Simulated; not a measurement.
# Molecular dynamics, with input and output: C2H9ClN2OSi (part 1 of 3)

- system: C2H9ClN2OSi
- method: RKS CAM-B3LYP/STO-3G

One setting was made poor on purpose. It belongs to a series of runs on one base structure; here: dynamics from the start. Figures and captions count atoms from 1; the log counts them from 0 in places.

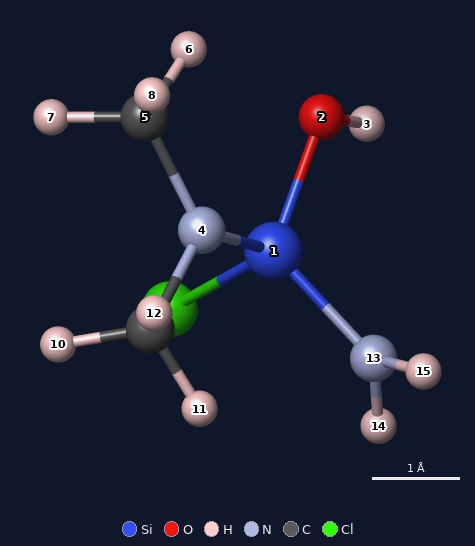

The starting structure (ball-and-stick view, seen at a tilt; atoms are numbered from 1 in the order of the input).

## Input file
```yaml
crystal:
  periodic: [false, false, false]
  atoms:
    - { symbol: Si, position_ang: [-0.01903, 0.038703, -0.236993] }
    - { symbol: O, position_ang: [-0.173501, -1.093045, 0.993191] }
    - { symbol: H, position_ang: [-1.165904, -1.20063, 1.167826] }
    - { symbol: "N", position_ang: [1.678486, 0.161599, -0.425315] }
    - { symbol: C, position_ang: [2.538698, -1.012834, -0.146102] }
    - { symbol: H, position_ang: [2.016655, -1.670084, 0.566872] }
    - { symbol: H, position_ang: [2.772344, -1.594587, -1.058257] }
    - { symbol: H, position_ang: [3.493796, -0.690865, 0.303194] }
    - { symbol: C, position_ang: [2.274245, 1.12927, -1.374097] }
    - { symbol: H, position_ang: [2.453451, 0.690371, -2.37456] }
    - { symbol: H, position_ang: [1.5982, 1.990276, -1.491694] }
    - { symbol: H, position_ang: [3.241474, 1.495831, -0.989554] }
    - { symbol: "N", position_ang: [-0.732307, 1.557783, 0.005097] }
    - { symbol: H, position_ang: [-1.538384, 1.886247, -0.539948] }
    - { symbol: H, position_ang: [-0.293151, 2.299756, 0.563924] }
    - { symbol: Cl, position_ang: [-1.090072, -0.686489, -1.929983] }
basis:
  gaussian: { orbitals: STO-3G }
hamiltonian:
  xc: cam_b3lyp
md:
  timestep: 3.0
  n_steps: 40
  ensemble: nvt_nose_hoover
  temperature: 700.0
  initial_velocities: maxwell_boltzmann
  seed: 167786
  nose_hoover: { tau: 20.0, chain_length: 1 }
```

Run on 1 thread of Arm Neoverse V2, 24 GiB of memory available, shared host.

Launch command:
```bash
dft run input.yaml --threads 1 --pin off --max-ram 2048MiB --backend cpu --events-out ev --progress --plain --runs-dir out
```

## The program's output
```
Engine: dft, aarch64-unknown-linux-gnu
Functional definition: CAM-B3LYP
  parameter alpha = 0.19
  parameter beta = 0.46
  parameter omega = 0.33/bohr
  parameter ac = 0.81
  exchange = (1 - alpha - beta)*b88_x + beta*b88_x_sr(omega) + alpha*exact_x + beta*exact_x_lr(omega)
  correlation = (1 - ac)*vwn5_c + ac*lyp_c
746 factors; integrals over basis functions are off by at most 1.1e-5 eV
294 factors; integrals over basis functions are off by at most 5.3e-7 eV
mean field evaluation 1: about -27321.2221 eV, gradient 3.3e1 eV
mean field evaluation 2: about -27323.4370 eV, gradient 2.2e1 eV
mean field evaluation 4: about -27324.8620 eV, gradient 7.2e-1 eV
mean field evaluation 8: about -27324.8022 eV, gradient 2.6e-2 eV
mean field -27324.80215551 eV, -1004.1679577991 hartree, gradient 6.6e-5 eV, S^2 0.000000; 0 other end points of the search recorded, 0 dependent functions left out
the calculation of the forces begins
reference -27324.80227594 eV, -1004.1679622247 hartree; 37, 37 occupied and 15, 15 virtual orbitals, 746 factors
md step     0: t =     0.00 fs  T =   700.0 K  F+E_penalty+E_count = -27324.80215551 eV  E_kin = 1.266748 eV  conserved = -27323.53540753 eV  (21 SCF iters)
these checks for a lower state are left out or cut short: starts, cluster_reference, orbital_swaps, neighbouring_geometries, increment
746 factors; integrals over basis functions are off by at most 2.3e-5 eV
294 factors; integrals over basis functions are off by at most 6.4e-7 eV
mean field evaluation 16: about -27323.5393 eV, gradient 4.4e-1 eV
mean field -27323.54050299 eV, -1004.1215929240 hartree, gradient 2.2e-5 eV, S^2 0.000000; 0 other end points of the search recorded, 0 dependent functions left out
[... from here on the field's lines of each further geometry are left out, up to the last ...]
md step     1: t =     3.00 fs  T =   629.5 K  F+E_penalty+E_count = -27323.54050299 eV  E_kin = 1.139150 eV  conserved = -27322.40200088 eV  (24 SCF iters)
md step     2: t =     6.00 fs  T =   654.1 K  F+E_penalty+E_count = -27320.32250096 eV  E_kin = 1.183684 eV  conserved = -27319.14452606 eV  (35 SCF iters)
md step     3: t =     9.00 fs  T =  1826.5 K  F+E_penalty+E_count = -27318.30497051 eV  E_kin = 3.305376 eV  conserved = -27314.99143688 eV  (35 SCF iters)
md step     4: t =    12.00 fs  T = 22043.4 K  F+E_penalty+E_count = -27306.18117904 eV  E_kin = 39.890548 eV  conserved = -27255.26627041 eV  (38 SCF iters)
md step     5: t =    15.00 fs  T = 26450.1 K  F+E_penalty+E_count = -27301.78984668 eV  E_kin = 47.865207 eV  conserved = -27108.60594340 eV  (140 SCF iters)
md step     6: t =    18.00 fs  T =  2098.8 K  F+E_penalty+E_count = -27305.08590494 eV  E_kin = 3.798010 eV  conserved = -27096.46802257 eV  (76 SCF iters)
md step     7: t =    21.00 fs  T =   240.3 K  F+E_penalty+E_count = -27307.16324253 eV  E_kin = 0.434780 eV  conserved = -27096.27805532 eV  (47 SCF iters)
md step     8: t =    24.00 fs  T =   243.2 K  F+E_penalty+E_count = -27308.58179715 eV  E_kin = 0.440038 eV  conserved = -27094.90769803 eV  (35 SCF iters)
md step     9: t =    27.00 fs  T =   163.5 K  F+E_penalty+E_count = -27312.22206054 eV  E_kin = 0.295891 eV  conserved = -27096.71835469 eV  (46 SCF iters)
md step    10: t =    30.00 fs  T =    52.1 K  F+E_penalty+E_count = -27312.55222883 eV  E_kin = 0.094247 eV  conserved = -27096.50073913 eV  (35 SCF iters)
md step    11: t =    33.00 fs  T =    32.8 K  F+E_penalty+E_count = -27311.93267493 eV  E_kin = 0.059438 eV  conserved = -27095.52902897 eV  (35 SCF iters)
md step    12: t =    36.00 fs  T =    66.4 K  F+E_penalty+E_count = -27313.22421281 eV  E_kin = 0.120189 eV  conserved = -27096.10221539 eV  (36 SCF iters)
md step    13: t =    39.00 fs  T =    16.2 K  F+E_penalty+E_count = -27313.47873852 eV  E_kin = 0.029227 eV  conserved = -27096.20331852 eV  (36 SCF iters)
md step    14: t =    42.00 fs  T =     9.3 K  F+E_penalty+E_count = -27313.41156729 eV  E_kin = 0.016783 eV  conserved = -27096.04367499 eV  (35 SCF iters)
md step    15: t =    45.00 fs  T =     8.6 K  F+E_penalty+E_count = -27313.73865739 eV  E_kin = 0.015554 eV  conserved = -27096.28533773 eV  (35 SCF iters)
md step    16: t =    48.00 fs  T =     6.9 K  F+E_penalty+E_count = -27313.73191134 eV  E_kin = 0.012422 eV  conserved = -27096.21234503 eV  (36 SCF iters)
md step    17: t =    51.00 fs  T =     6.4 K  F+E_penalty+E_count = -27313.89381224 eV  E_kin = 0.011583 eV  conserved = -27096.31356641 eV  (34 SCF iters)
md step    18: t =    54.00 fs  T =     5.6 K  F+E_penalty+E_count = -27313.85609405 eV  E_kin = 0.010222 eV  conserved = -27096.22367604 eV  (36 SCF iters)
md step    19: t =    57.00 fs  T =     5.3 K  F+E_penalty+E_count = -27313.98878783 eV  E_kin = 0.009622 eV  conserved = -27096.30830216 eV  (35 SCF iters)
md step    20: t =    60.00 fs  T =     4.7 K  F+E_penalty+E_count = -27313.91556155 eV  E_kin = 0.008463 eV  conserved = -27096.19392714 eV  (35 SCF iters)
md step    21: t =    63.00 fs  T =     4.5 K  F+E_penalty+E_count = -27314.05197569 eV  E_kin = 0.008068 eV  conserved = -27096.29191463 eV  (35 SCF iters)
md step    22: t =    66.00 fs  T =     3.9 K  F+E_penalty+E_count = -27313.93895143 eV  E_kin = 0.007083 eV  conserved = -27096.14609493 eV  (33 SCF iters)
md step    23: t =    69.00 fs  T =     3.8 K  F+E_penalty+E_count = -27314.09721971 eV  E_kin = 0.006864 eV  conserved = -27096.27320315 eV  (34 SCF iters)
md step    24: t =    72.00 fs  T =     3.4 K  F+E_penalty+E_count = -27313.94630246 eV  E_kin = 0.006080 eV  conserved = -27096.09547605 eV  (33 SCF iters)
md step    25: t =    75.00 fs  T =     3.3 K  F+E_penalty+E_count = -27314.13329602 eV  E_kin = 0.005988 eV  conserved = -27096.25656865 eV  (34 SCF iters)
md step    26: t =    78.00 fs  T =     3.0 K  F+E_penalty+E_count = -27313.95019448 eV  E_kin = 0.005381 eV  conserved = -27096.05087197 eV  (33 SCF iters)
md step    27: t =    81.00 fs  T =     3.0 K  F+E_penalty+E_count = -27314.16259627 eV  E_kin = 0.005404 eV  conserved = -27096.24100109 eV  (34 SCF iters)
md step    28: t =    84.00 fs  T =     2.7 K  F+E_penalty+E_count = -27313.94973899 eV  E_kin = 0.004902 eV  conserved = -27096.00855998 eV  (33 SCF iters)
md step    29: t =    87.00 fs  T =     2.8 K  F+E_penalty+E_count = -27314.18526606 eV  E_kin = 0.005030 eV  conserved = -27096.22434232 eV  (34 SCF iters)
md step    30: t =    90.00 fs  T =     2.5 K  F+E_penalty+E_count = -27313.94126297 eV  E_kin = 0.004574 eV  conserved = -27095.96296739 eV  (33 SCF iters)
md step    31: t =    93.00 fs  T =     2.6 K  F+E_penalty+E_count = -27314.20351857 eV  E_kin = 0.004771 eV  conserved = -27096.20739179 eV  (34 SCF iters)
md step    32: t =    96.00 fs  T =     2.4 K  F+E_penalty+E_count = -27313.92817391 eV  E_kin = 0.004359 eV  conserved = -27095.91631723 eV  (33 SCF iters)
md step    33: t =    99.00 fs  T =     2.5 K  F+E_penalty+E_count = -27314.22120537 eV  E_kin = 0.004580 eV  conserved = -27096.19307045 eV  (34 SCF iters)
md step    34: t =   102.00 fs  T =     2.3 K  F+E_penalty+E_count = -27313.91838468 eV  E_kin = 0.004241 eV  conserved = -27095.87570334 eV  (33 SCF iters)
md step    35: t =   105.00 fs  T =     2.5 K  F+E_penalty+E_count = -27314.24041961 eV  E_kin = 0.004479 eV  conserved = -27096.18261210 eV  (34 SCF iters)
md step    36: t =   108.00 fs  T =     2.3 K  F+E_penalty+E_count = -27313.91514430 eV  E_kin = 0.004211 eV  conserved = -27095.84361584 eV  (31 SCF iters)
md step    37: t =   111.00 fs  T =     2.5 K  F+E_penalty+E_count = -27314.26036857 eV  E_kin = 0.004481 eV  conserved = -27096.17446351 eV  (34 SCF iters)
md step    38: t =   114.00 fs  T =     2.3 K  F+E_penalty+E_count = -27313.91471519 eV  E_kin = 0.004253 eV  conserved = -27095.81566117 eV  (31 SCF iters)
md step    39: t =   117.00 fs  T =     2.5 K  F+E_penalty+E_count = -27314.28013886 eV  E_kin = 0.004561 eV  conserved = -27096.16719362 eV  (32 SCF iters)
the calculation of the forces begins
reference -27313.91502263 eV, -1003.7678630452 hartree; 37, 37 occupied and 15, 15 virtual orbitals, 741 factors
741 factors; integrals over basis functions are off by at most 2.0e-5 eV
294 factors; integrals over basis functions are off by at most 8.6e-7 eV
mean field -27313.91487566 eV, -1003.7678576441 hartree, gradient 2.1e-5 eV, S^2 0.000000; 1 other end points of the search recorded, 0 dependent functions left out
the calculation of the forces begins
reference -27313.91502263 eV, -1003.7678630452 hartree; 37, 37 occupied and 15, 15 virtual orbitals, 741 factors
md step    40: t =   120.00 fs  T =     2.4 K  F+E_penalty+E_count = -27313.91487566 eV  E_kin = 0.004354 eV  conserved = -27095.78916794 eV  (35 SCF iters)
```

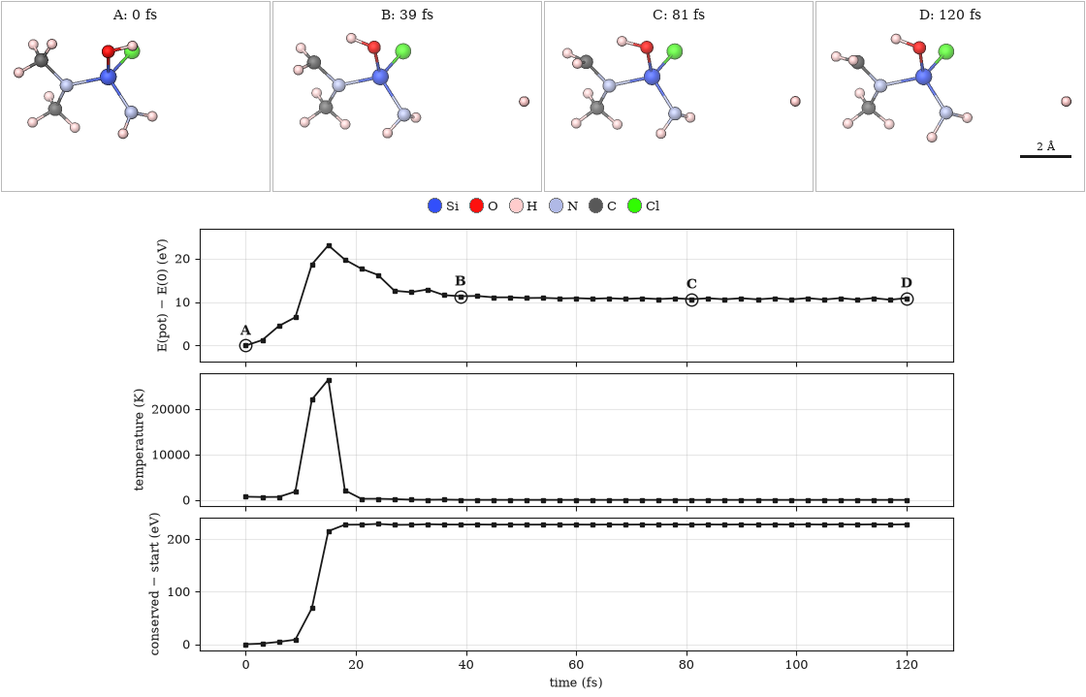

Frames of the molecular dynamics (ball-and-stick, seen at a tilt) above the curves, on which the letters mark them. The trajectory kept here has 41 frames over 120 fs. The temperature starts at 700 K, ranges from 2 to 26450 K and averages 3 K over the second half. The potential energy ends 10.887 eV above its first value. The conserved quantity stays within 230 eV. After an unweighted best fit of the last frame on the first, the root-mean-square displacement is 1.45 Å, and H3 has moved furthest (5.22 Å).

```
Total energy: -27313.91502263 eV, -1003.7678630452 hartree
Atom 0 at    -0.014879     0.008994    -0.224518 Å, force     0.378775    -0.344640    -0.233462 eV/Å
Atom 1 at     0.038777    -1.295772     0.825565 Å, force    -0.591893     0.295919     0.366151 eV/Å
Atom 2 at    -5.468020     1.080072     4.716553 Å, force     0.045739    -0.007898    -0.030655 eV/Å
Atom 3 at     1.734361     0.198657    -0.500501 Å, force     0.178334    -0.082916    -0.099493 eV/Å
Atom 4 at     2.543886    -0.898682    -0.162968 Å, force     0.221152     0.205875     0.048248 eV/Å
Atom 5 at     0.921439    -1.730012     0.537897 Å, force    -0.025055    -0.133281    -0.037563 eV/Å
Atom 6 at     3.356103    -1.141857    -0.854016 Å, force     0.160050     0.079884     0.042697 eV/Å
Atom 7 at     2.725712    -1.122619     0.898700 Å, force    -0.137837    -0.078603    -0.038883 eV/Å
Atom 8 at     2.289349     1.145344    -1.511595 Å, force    -0.163644     0.030704    -0.256207 eV/Å
Atom 9 at     2.556976     0.631984    -2.451847 Å, force    -0.008153    -0.012167    -0.031724 eV/Å
Atom 10 at     1.542463     1.925668    -1.733095 Å, force     0.032163    -0.064317     0.000987 eV/Å
Atom 11 at     3.194807     1.624055    -1.106548 Å, force     0.040781     0.032874    -0.009855 eV/Å
Atom 12 at    -0.734666     1.512056     0.129426 Å, force    -0.833128     4.758840    -1.100022 eV/Å
Atom 13 at    -1.562101     1.902069    -0.598543 Å, force     3.379940    -1.486312     2.920181 eV/Å
Atom 14 at    -0.045901     2.385259     0.472856 Å, force    -2.731723    -3.355212    -1.419458 eV/Å
Atom 15 at    -1.064861    -0.678930    -1.937509 Å, force     0.054498     0.161250    -0.120943 eV/Å
Dipole moment:     1.354703     0.489300    -0.533944 e Å
```

## Trajectory as extended XYZ (Å, eV, eV/Å), 29 of the 41 frames kept, from step=0 to step=40
```
16
Properties=species:S:1:pos:R:3:forces:R:3 step=0 time_fs=0.0 energy=-27324.80216 temperature=700.0
Si   -0.0190    0.0387   -0.2370   -0.0056   0.0008   0.0035
O    -0.1735   -1.0930    0.9932   -0.0041   0.0039  -0.0034
H    -1.1659   -1.2006    1.1678    0.0049   0.0014  -0.0011
N     1.6785    0.1616   -0.4253    0.0012  -0.0048  -0.0007
C     2.5387   -1.0128   -0.1461   -0.0024  -0.0004   0.0015
H     2.0167   -1.6701    0.5669    0.0021  -0.0001  -0.0006
H     2.7723   -1.5946   -1.0583   -0.0005   0.0013   0.0009
H     3.4938   -0.6909    0.3032   -0.0013   0.0004  -0.0009
C     2.2742    1.1293   -1.3741   -0.0021   0.0024  -0.0002
H     2.4535    0.6904   -2.3746    0.0006  -0.0001  -0.0005
H     1.5982    1.9903   -1.4917    0.0010  -0.0001  -0.0002
H     3.2415    1.4958   -0.9896    0.0001   0.0003  -0.0003
N    -0.7323    1.5578    0.0051   -0.0044   0.0034  -0.0010
H    -1.5384    1.8862   -0.5399    0.0061  -0.0021   0.0038
H    -0.2932    2.2998    0.5639    0.0010  -0.0033   0.0000
Cl   -1.0901   -0.6865   -1.9300    0.0032  -0.0030  -0.0007
16
Properties=species:S:1:pos:R:3:forces:R:3 step=1 time_fs=3.0 energy=-27323.54050 temperature=629.5
Si   -0.0166    0.0534   -0.2448   -0.5749  -1.7931   0.8938
O    -0.1715   -1.1106    0.9804    4.3926   0.6643  -1.9064
H    -1.0700   -1.1172    1.2622   -4.3725  -0.0638   1.3520
N     1.6451    0.1515   -0.4239    1.8519   0.8105  -0.9910
C     2.5356   -0.9907   -0.1508   -4.8041  -1.8138   3.7982
H     1.8960   -1.7047    0.5977    2.1396   1.7886  -2.2512
H     2.8700   -1.5120   -0.9812    0.0558  -1.9004  -3.1039
H     3.4490   -0.7533    0.2907    2.1436   1.4360   1.9872
C     2.2701    1.1143   -1.3747   -2.1033   1.2041  -1.4730
H     2.4769    0.6646   -2.3905   -0.1283   0.1970   0.8362
H     1.5858    2.0413   -1.5701    1.2309  -1.8853   0.6007
H     3.2042    1.4707   -0.9675    0.9134   0.3667   0.3250
N    -0.7251    1.5465    0.0455   -4.8567   0.6310  -4.0160
H    -1.5006    1.9028   -0.7414    3.0700  -1.3072   3.2604
H    -0.2321    2.3244    0.4236    1.1213   1.6124   0.8084
Cl   -1.0830   -0.6873   -1.9263   -0.0793   0.0528  -0.1206
16
Properties=species:S:1:pos:R:3:forces:R:3 step=3 time_fs=9.0 energy=-27318.30497 temperature=1826.5
Si   -0.0197    0.0653   -0.2515   -0.8192  -2.8830   0.6757
O    -0.1523   -1.1376    0.9502   -2.1209   0.8498   0.8265
H    -1.0941   -0.9737    1.4243    1.9753  -0.3561  -1.0884
N     1.6192    0.1484   -0.4424    1.9227   0.8560  -0.8048
C     2.5247   -0.9558   -0.1437   -3.8037  -5.1659   2.9956
H     1.7574   -1.8583    0.5979    3.3888   3.7830  -3.0827
H     2.8827   -1.4923   -1.0509   -0.1172   0.1473   0.1582
H     3.3814   -0.6768    0.4668    0.4878   0.3676   0.3896
C     2.2596    1.0876   -1.3777   -3.9436   2.0890  -3.2245
H     2.5316    0.5815   -2.3580   -0.3625   0.5575   0.8347
H     1.5579    2.0824   -1.6554    2.1789  -3.4587   1.0597
H     3.1418    1.4348   -0.9480    2.5831   1.1976   1.1021
N    -0.7225    1.5467    0.1362   -9.9820  -3.3276  -6.0553
H    -1.4458    2.0352   -1.3487    2.6587  -1.9570   5.7886
H    -0.1512    2.2621    0.1943    6.1427   7.3358   0.8287
Cl   -1.0694   -0.6885   -1.9203   -0.1890  -0.0353  -0.4037
```

Timing: the CAM-B3LYP/STO-3G dynamics run behind this (16 atoms in its input) took 3.4 min of wall time on one thread of Arm Neoverse V2. The machine was shared with other jobs. The program was a development build.
